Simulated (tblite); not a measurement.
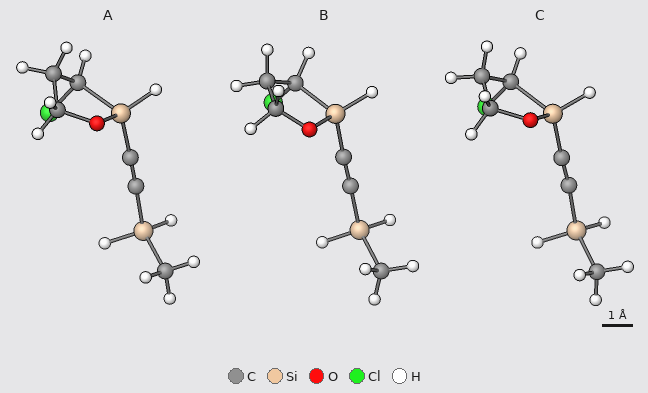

3 geometries from one relaxation of C$_{6}$H$_{11}$ClOSi$_{2}$, in shuffled order. Style: ball-and-stick. Shown from a free direction.

These are results of GFN2-xTB geometry optimisation, gas phase in tblite 0.8.0, not measurements. 

> Put them in the order of the run, from the start to the converged end.

B, C, A. They are steps 0, 34, 110, at +79.2 kJ/mol, +7.06 kJ/mol relative to the last. An H atom moves most after the best rigid fit: 0.68 Å. By element the largest moves are H 0.68 Å, Cl 0.53 Å, C 0.28 Å, O 0.24 Å, Si 0.05 Å. Among the contacts that change: C–Si 1.841 → 1.925 Å, O–Si 1.713 → 1.635 Å, C–C 1.456 → 1.529 Å, C–O 1.341 → 1.409 Å. Among the angles between lasting bonds that change: Si–C–H 107.0° → 117.8°, C–C–C 114.4° → 106.7°, C–Si–O 107.2° → 113.7°. Among other motions, torsion angles change about C–C by about 40°, C–O by about 35°, C–C by about 30°. After 110 geometry steps the energy has fallen by 79.2 kJ/mol. The run took 1.8 s on 1 thread of Intel(R) Xeon(R) Platinum 8488C, with other jobs on the host.
